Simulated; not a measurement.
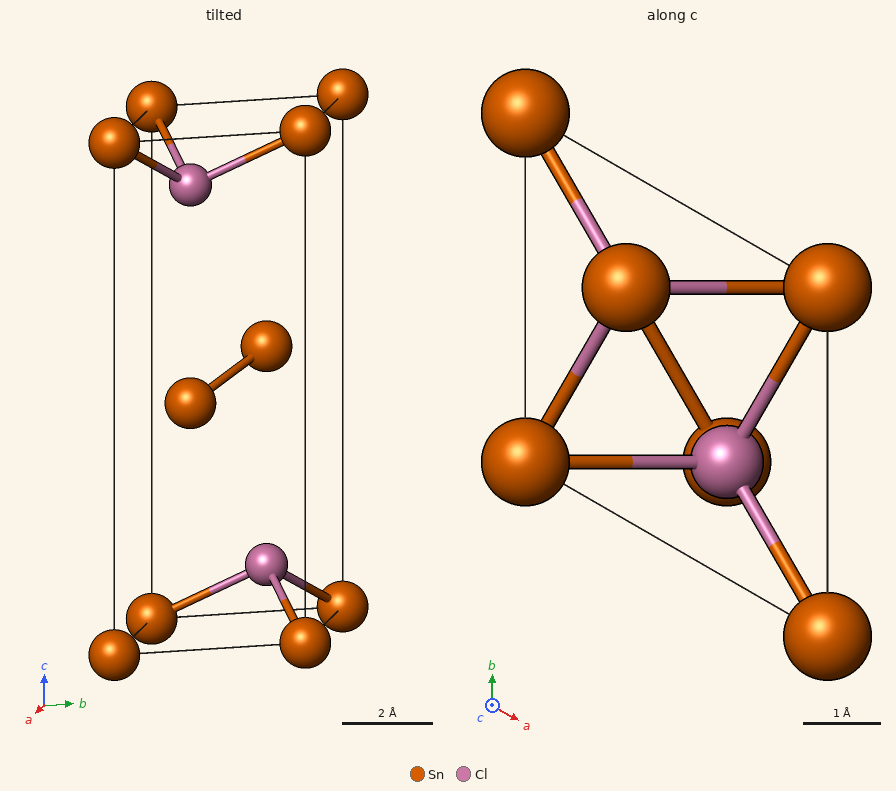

Ball-and-stick drawing of the structure, looking slightly off an axis and along the c axis. The lines enclose the conventional unit cell; boundary atoms appear with their images.

The cell measures a = 4.547 Å, b = 4.547 Å, c = 11.699 Å, α = 90.00°, β = 90.00°, γ = 120.00°.

**Find the formula by counting the atoms in the cell.**

Sn₃Cl₂. The cell holds 3 Sn, 2 Cl, counting shared atoms by their share.

**State the space group and its number.**

P-3m1 (No. 164), with Sn on 1a, Sn on 2d and Cl on 2d.

**Give the coordination environment of Cl.**

Each Cl has three Sn in a trigonal pyramidal arrangement at about 2.9 Å.

**Does the bonding give isolated units, chains, sheets or a framework?**

The contacts within bonding distance build SnCl2 and Sn layers parallel to (001).

The model was built from a textbook structure type filled with these elements (whether it is the usual form wasn't checked). Atoms and cell were optimised with DFT PBE, scalar-relativistic, plane waves, PAW.

Run time: the PBE cell relaxation behind this (5 atoms in its input) took 59 s of wall time on one thread of Arm Neoverse V2, with a peak memory of 0.65 GiB. The host was shared, so the time is rough. The program was a development build.
